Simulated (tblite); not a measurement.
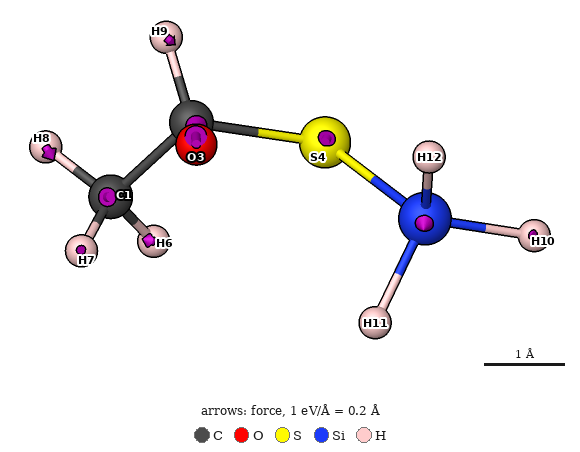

Starting geometry of C2H7OSSi (multiplicity 2) with the computed forces as purple arrows. Style: ball-and-stick. Shown from a free direction.

The calculation used GFN2-xTB geometry optimisation, gas phase in tblite. 

Is this structure relaxed? If not, where do the atoms go?

It isn't relaxed: the largest force vector, on a C atom, is 4.61 eV/Å. The final displacements have little in common with the starting forces (cosine between the two patterns 0.23). The energy falls by 2.390 eV in 96 geometry steps. The atom that moves furthest after the best rigid fit is the O atom (1.62 Å). By element the largest moves are O 1.62 Å, S 1.13 Å, H 0.95 Å, Si 0.56 Å, C 0.46 Å. Some distances before and after: O–Si 3.071 → 1.630 Å, S–Si 2.139 → 3.397 Å, C–H 1.122 → 1.087 Å, C–O 1.406 → 1.371 Å. New bonds form, among them: O–Si (3.07 → 1.63 Å). Bonds break, among them: S–Si (2.14 → 3.40 Å). Among the angles between lasting bonds that change: H–Si–H 107.3° → 114.3°, S–C–H 109.8° → 103.8°, H–Si–H 109.7° → 114.3°. Among other motions, groups turn about C–C by about 60°. The run took 0.57 s on 1 thread of Arm Neoverse V1, on a shared host.
